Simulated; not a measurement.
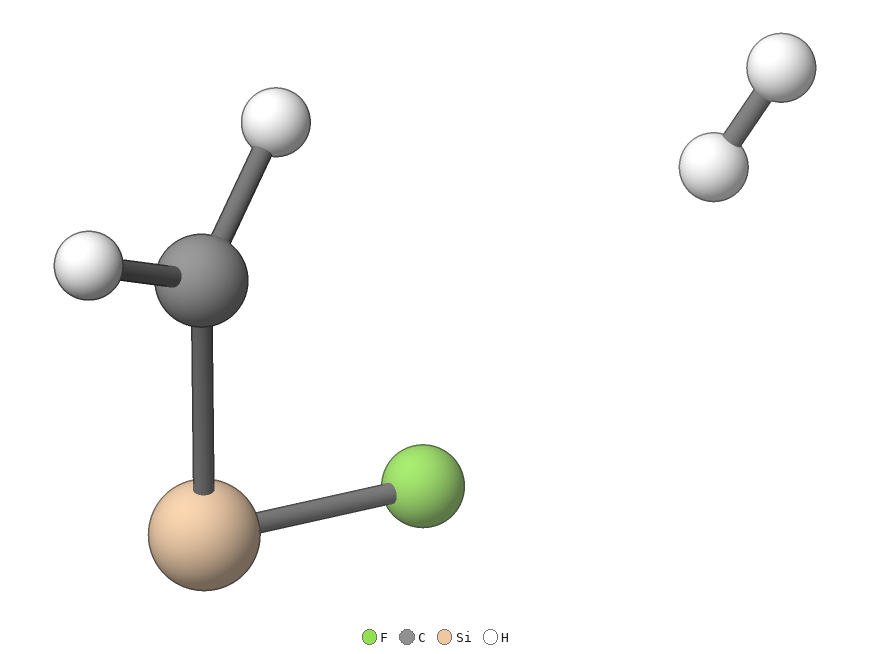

Charge 0, doublet. The computed structure is the end point of a PBE0-D4/def2-TZVP optimisation. No frequency run is at hand to confirm it as a minimum. Method: UKS B3LYP-D4/def2-TZVPP.

**What is the dispersion correction?**

−14.4 kJ/mol.

**Give the ⟨S²⟩ of the determinant at this level.**

0.773.

Run time: the B3LYP-D4/def2-TZVPP run behind this (7 atoms in its input) needed 4.4 s of wall time on 2 threads of Arm Neoverse V1. The host was shared, and the program was a development build.
